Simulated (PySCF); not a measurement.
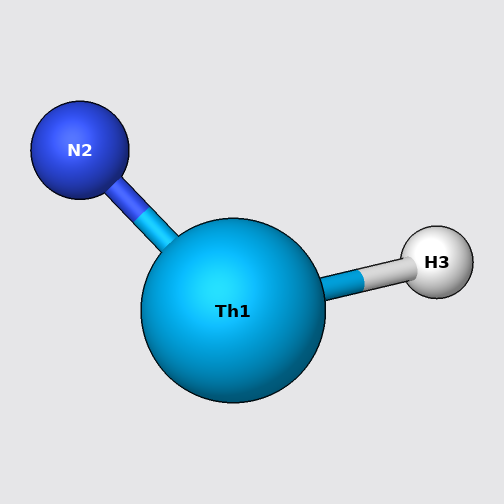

Every bond is drawn as one stick. Charge 0, singlet. The geometry was computed by an optimisation with PBE0/RSC97/def2-TZVP with core potentials. Method: PBE0/RSC97/def2-TZVP, core potentials on Th (PySCF 2.14.0).

List the Mayer bond orders of Th1–N2, Th1–H3.

```
  bond  Mayer order  length (Å)
Th1–N2         3.02       1.805
Th1–H3         0.96       2.132
```

The search tried a few shapes and spins; others may lie lower.

Cost: the PySCF run behind this (3 atoms in its input) took 38 s on 4 threads (processor not recorded).
